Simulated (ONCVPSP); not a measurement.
# Magnesium: generating and testing an ONCV potential

Task: generate the file, and judge it by its errors in other configurations, its logarithmic derivatives, its ghosts and its cutoff.

The numbers are computed with ONCVPSP 4.0.1.1 (patched build) (LDA (Perdew-Wang 92), scalar-relativistic, spin-unpolarised reference atom).

**1. The atom and the settings**

Typed settings, in words:

```
element                 : magnesium (Mg, Z = 12)
type                    : optimised norm-conserving Vanderbilt (ONCV)
frozen core             : [He]
valence charge          : 10
reference configuration : 2s2 2p6 3s2
partial waves           : 2s+3s: rc 1.05 bohr, ncon 4, nbas 7, qcut 14.4 1/bohr, 2 projectors; 2p: rc 0.85 bohr, ncon 4, nbas 8, qcut 15.7 1/bohr, 2 projectors, debl 2.8 Ha; d scattering state at 0.24 Ha: rc 0.95 bohr, ncon 5, nbas 9, qcut 9 1/bohr, 2 projectors, debl 4 Ha
local potential         : polynomial inside 0.75 bohr (lpopt 3, dvloc0 1 Ha)
core correction         : not asked for
```

An earlier all-electron run gives the scale for the radii.

All-electron outer shells of the reference configuration (LDA (PZ), scalar-relativistic, ld1.x):

```
shell  level (eV)  outermost node (bohr)  outermost maximum (bohr)
   1s    -1253.43                      –                      0.09
   2s      -79.28                   0.18                      0.55
   2p      -46.72                      –                      0.48
   3s       -4.79                   0.90                      2.53
   3p       -1.38                   0.96                      3.50
```

**2. The generation run**

The input, Mg.dat:

```
# ATOM AND REFERENCE CONFIGURATION
# atsym  z   nc   nv     iexc    psfile
  Mg 12.00    1    3  -001012      upf
#
#   n    l    f
    1    0    2.00
    2    0    2.00
    2    1    6.00
    3    0    2.00
#
# PSEUDOPOTENTIAL AND OPTIMIZATION
# lmax
    2
#
#   l,   rc,      ep,       ncon, nbas, qcut
    0    1.05    0.00    4    7   14.40
    1    0.85    0.00    4    8   15.70
    2    0.95    0.24    5    9    9.00
#
# LOCAL POTENTIAL
# lloc, lpopt,  rc(5),   dvloc0
    4    3    0.75    1.00
#
# VANDERBILT-KLEINMAN-BYLANDER PROJECTORs
# l, nproj, debl
    0    2    2.80
    1    2    2.80
    2    2    4.00
#
# MODEL CORE CHARGE
# icmod, fcfact, rcfact
    0    0.00    0.00
#
# LOG DERIVATIVE ANALYSIS
# epsh1, epsh2, depsh
   -4.00    5.00    0.02
#
# OUTPUT GRID
# rlmax, drl
    6.00    0.01
#
# TEST CONFIGURATIONS
# ncnf
    4
# nvcnf
#   n    l    f
    3
    2    0    2.00
    2    1    6.00
    3    0    1.00
#
    3
    2    0    2.00
    2    1    6.00
    3    0    0.00
#
    3
    2    0    2.00
    2    1    6.00
    3    0    1.50
#
    4
    2    0    2.00
    2    1    6.00
    3    0    1.00
    3    1    1.00
#
```

Started as:

```console
$ oncvpsp.x < Mg.dat > Mg.out
```

The output, Mg.out (without the consistency checks and plot data):

```text
ONCVPSP  (Optimized Norm-Conservinng Vanderbilt PSeudopotential)
scalar-relativistic version 4.0.1.1, modified

#   n    l    f        energy (Ha)
    1    0    2.00    -4.6062488E+01
    2    0    2.00    -2.9141095E+00
    2    1    6.00    -1.7171481E+00
    3    0    2.00    -1.7573143E-01

Reference configufation results
  iterations    25
  all-electron total energy (Ha)   -1.99456229D+02

Begin loop to  construct optimized pseudo wave functions
and semi-local pseudopoentials for all angular momenta

Calculating optimized projector #   1

 for l=   0

    Fraction of norm inside rc  0.873541
    Optimizing pswf for qcut=  14.41 a_B^-1,  ecut= 103.81 Ha
    Residual kinetic energy error=  2.61D-08 Ha

    Energy error per electron        Cutoff
         Ha          eV             Ha
         0.01000     0.27211       28.08
         0.00100     0.02721       50.84
         0.00010     0.00272       65.66
         0.00001     0.00027       77.80

Calculating optimized projector #   2

 for l=   0

    Fraction of norm inside rc  0.024479
    Optimizing pswf for qcut=  14.41 a_B^-1,  ecut= 103.81 Ha
    Residual kinetic energy error=  2.28D-09 Ha

    Energy error per electron        Cutoff
         Ha          eV             Ha
         0.01000     0.27211        9.39
         0.00100     0.02721       28.91
         0.00010     0.00272       52.59
         0.00001     0.00027       68.01

   Wellstate for l =  1  n =  4
     eigenvalue =   1.0829
     asymptotic potential =   1.5829
     half-point radius =  3.9857

Calculating optimized projector #   1

 for l=   1

    Fraction of norm inside rc  0.729151
    Optimizing pswf for qcut=  15.71 a_B^-1,  ecut= 123.32 Ha
    Residual kinetic energy error=  8.68D-06 Ha

    Energy error per electron        Cutoff
         Ha          eV             Ha
         0.01000     0.27211       78.35
         0.00100     0.02721       96.05
         0.00010     0.00272      109.61
         0.00001     0.00027      123.27

Calculating optimized projector #   2

 for l=   1

    Fraction of norm inside rc  0.034881
    Optimizing pswf for qcut=  15.71 a_B^-1,  ecut= 123.32 Ha
    Residual kinetic energy error=  2.69D-06 Ha

    Energy error per electron        Cutoff
         Ha          eV             Ha
         0.01000     0.27211       59.64
         0.00100     0.02721       83.21
         0.00010     0.00272      101.82
         0.00001     0.00027      115.67

   Wellstate for l =  2  n =  3
     eigenvalue =   0.2400
     asymptotic potential =   0.7400
     half-point radius =  6.6077

   Wellstate for l =  2  n =  4
     eigenvalue =   4.2400
     asymptotic potential =   4.7400
     half-point radius =  2.0153

Calculating optimized projector #   1

 for l=   2

    Fraction of norm inside rc  0.002374
    Optimizing pswf for qcut=   9.01 a_B^-1,  ecut=  40.57 Ha
    Residual kinetic energy error=  1.54D-05 Ha

    Energy error per electron        Cutoff
         Ha          eV             Ha
         0.01000     0.27211        2.86
         0.00100     0.02721       11.14
         0.00010     0.00272       26.74
         0.00001     0.00027       44.25

Calculating optimized projector #   2

 for l=   2

    Fraction of norm inside rc  0.128103
    Optimizing pswf for qcut=   9.01 a_B^-1,  ecut=  40.57 Ha
    Residual kinetic energy error=  3.37D-03 Ha

    Energy error per electron        Cutoff
         Ha          eV             Ha
         0.01000     0.27211       32.73
         0.00100     0.02721       48.76
         0.00010     0.00272      100.96
         0.00001     0.00027      264.74

Construct Vanderbilt / Kleinmman-Bylander projectors

B matrix Hermiticity error, ll=   0
   1   2    1.5859E-04

  Orthonormal projector coefficients  3.6471E+01  1.8841E+00

B matrix Hermiticity error, ll=   1
   1   2   -1.9944E-04

  Orthonormal projector coefficients -1.6850E+01 -3.9835E+00

B matrix Hermiticity error, ll=   2
   1   2    1.9519E-05

  Orthonormal projector coefficients -2.2232E+01 -2.6105E+00

Pseudoatom total energy  -62.912672

Diagnostic tests using Vanderbilt-Kleinman-Bylander pseudopotentials
  1 or more projectors used as specified by nproj input data

   l    rcore       rmatch      e in        delta e   norm test  slope test

   0   1.0552760   1.0873165  -2.9141095   0.0000423   1.0000213   1.0000377
   0   1.0552760   1.0873165  -0.1757314   0.0000072   1.0001248   1.0000565

   1   0.8508221   0.8766549  -1.7171481  -0.0000330   1.0001185   1.0001531
   1   0.8508221   0.8766549   1.0828519  -0.0000055   1.0002810   1.0002810

   2   0.9532359   0.9821782   0.2400000   0.0000373   1.0000887   1.0000887
   2   0.9532359   0.9821782   4.2400000   0.0000966   1.0002119   1.0002119

 Testing for bound ghosts
   n   l    E NL Schr. Eq   E Basis Diag.   E Cutoff

   1   0       -2.914067       -2.913938    169.59
   2   0       -0.175724        0.247020    169.59

   2   1       -1.717181       -1.711088    417.53

 Testing for highly-localized positive-energy ghosts
       l    <radius>/rc     E Basis Diag.   E Cutoff

       0        0.620696       70.551490    169.59  WARNING - GHOST(+)

Test configuration 0

   n   l     f        eae           eps        diff
   1   0  2.0000  -46.06248790
   2   0  2.0000   -2.91410945   -2.91406720    4.23D-05
   2   1  6.0000   -1.71714805   -1.71718101   -3.30D-05
   3   0  2.0000   -0.17573143   -0.17572420    7.23D-06

    Total energies and differences
      AE_ref= -1.99456229D+02  AE_tst= -1.99456229D+02  dif=  0.00D+00
      PS_ref= -6.29126723D+01  PS_tst= -6.29126723D+01  dif=  2.84D-14
      PSP excitation error= -2.84D-14

Test configuration 1

   n   l     f        eae           eps        diff
   1   0  2.0000  -46.40244118
   2   0  2.0000   -3.24899108   -3.24907594   -8.49D-05
   2   1  6.0000   -2.05151212   -2.05167928   -1.67D-04
   3   0  1.0000   -0.42340313   -0.42339623    6.90D-06

    Total energies and differences
      AE_ref= -1.99456229D+02  AE_tst= -1.99159742D+02  dif=  2.96D-01
      PS_ref= -6.29126723D+01  PS_tst= -6.26161863D+01  dif=  2.96D-01
      PSP excitation error=  1.01D-06

Test configuration 2

   n   l     f        eae           eps        diff
   1   0  2.0000  -46.81771190
   2   0  2.0000   -3.65502956   -3.65536067   -3.31D-04
   2   1  6.0000   -2.45626538   -2.45673639   -4.71D-04

    Total energies and differences
      AE_ref= -1.99456229D+02  AE_tst= -1.98606909D+02  dif=  8.49D-01
      PS_ref= -6.29126723D+01  PS_tst= -6.20633468D+01  dif=  8.49D-01
      PSP excitation error= -5.37D-06

Test configuration 3

   n   l     f        eae           eps        diff
   1   0  2.0000  -46.22178126
   2   0  2.0000   -3.07142590   -3.07143217   -6.27D-06
   2   1  6.0000   -1.87426267   -1.87434667   -8.40D-05
   3   0  1.5000   -0.29494756   -0.29493941    8.15D-06

    Total energies and differences
      AE_ref= -1.99456229D+02  AE_tst= -1.99339028D+02  dif=  1.17D-01
      PS_ref= -6.29126723D+01  PS_tst= -6.27954724D+01  dif=  1.17D-01
      PSP excitation error=  1.07D-06

Test configuration 4

   n   l     f        eae           eps        diff
   1   0  2.0000  -46.13954840
   2   0  2.0000   -2.98998691   -2.99001625   -2.93D-05
   2   1  6.0000   -1.79242991   -1.79273732   -3.07D-04
   3   0  1.0000   -0.21186727   -0.21185534    1.19D-05
   3   1  1.0000   -0.07813397   -0.07813444   -4.65D-07

    Total energies and differences
      AE_ref= -1.99456229D+02  AE_tst= -1.99326824D+02  dif=  1.29D-01
      PS_ref= -6.29126723D+01  PS_tst= -6.27832734D+01  dif=  1.29D-01
      PSP excitation error=  6.00D-06
```

It took 5.7 s on 1 thread of Neoverse-N1, shared host.

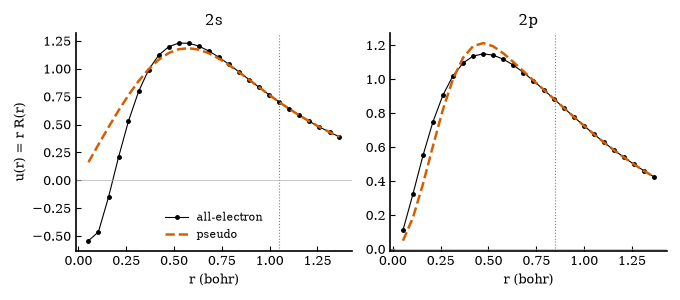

Bound waves of the atom and their pseudo partners (2s, 2p), with the matching radii dotted. The curves join 26 sampled radii.

**3. The configuration tests of the same run**

Excitation and ionisation energies from 2s2 2p6 3s2, with the error of the potential.

| valence configuration | charge | ΔE all-electron (eV) | error AE − PS (meV) |
| --- | --- | --- | --- |
| 2s2 2p6 3s1 | +1 | 8.068 | 0.0 |
| 2s2 2p6 3s0 | +2 | 23.111 | -0.1 |
| 2s2 2p6 3s1.5 | +0.5 | 3.189 | 0.0 |
| 2s2 2p6 3s1 3p1 | 0 | 3.521 | +0.2 |

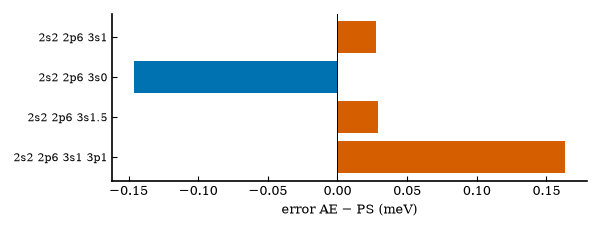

Error of the potential in each test configuration.

**4. Scattering by logarithmic derivatives**

Taken from the files of the generation run. The phase is arctan(r·R′/R) of the radial function R, unwrapped, with energies in Ha. A pole is an energy at which the radial function vanishes at the test radius. The pseudo phase is shifted by a multiple of π to meet the all-electron one at the reference energy. Levels narrower than the energy grid can be missing from the poles. The last column is the largest difference on the grid between −0.5 and +0.5 Ha.

| channel | radius (bohr) | reference (Ha) | poles AE | poles PS | window around the reference with phases within 0.05 rad (Ha) | largest difference near zero (rad) |
| --- | --- | --- | --- | --- | --- | --- |
| s | 1.07 | -0.18 | -1.63 | -1.63 | the whole range | 0.000 |
| p | 0.86 | -1.72 | 0.76 | 0.76 | the whole range | 0.000 |
| d | 0.96 | 0.24 | none | none | the whole range | 0.000 |

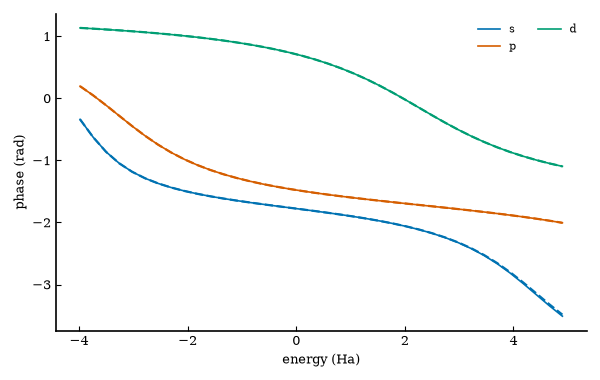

Phases by channel: all-electron solid, pseudo dashed.

**5. Convergence and ghost test**

From the same output: the cutoffs (Ha) at which the residual kinetic energy of the hardest occupied pseudo-wave falls to 1 and 0.1 mHa per electron are 96 Ha and 110 Ha.

The program's own ghost test: no bound ghost flagged; GHOST(+) flagged for s at 1919.8 eV.

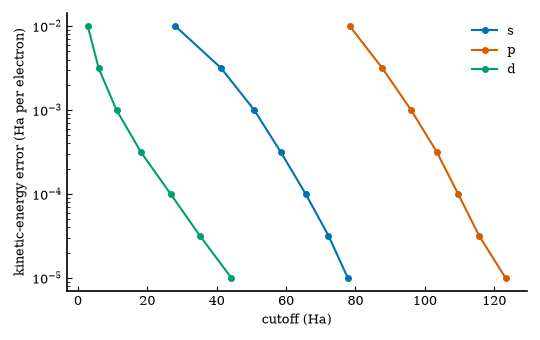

Convergence profile of the first projector's wave in each channel.

**6. Outcome**

```
                                                quantity                          value
  cutoffs for 1 and 0.1 mHa per electron, occupied waves               96 Ha and 110 Ha
                                            bound ghosts                     none found
                                          GHOST(+) flags                   s at 1920 eV
                            largest test error (AE − PS)  +0.2 meV, for 2s2 2p6 3s1 3p1
largest phase difference near zero energy, channels read                      0.000 rad
```

In words: By total energies transferability is very good: the largest error is 0.2 meV on 3.5 eV, for 2s2 2p6 3s1 3p1. By its cutoff, 96 Ha for the looser tolerance, it is very hard. At the looser tolerance the 2p wave is the slowest; 2s needs 51 Ha. No bound ghost shows below the valence levels. Near zero energy the phases of the channels with partial waves agree within 0.001 rad. The program also flags highly localised states, GHOST(+) (s). All of this concerns the isolated atom, not yet a solid.
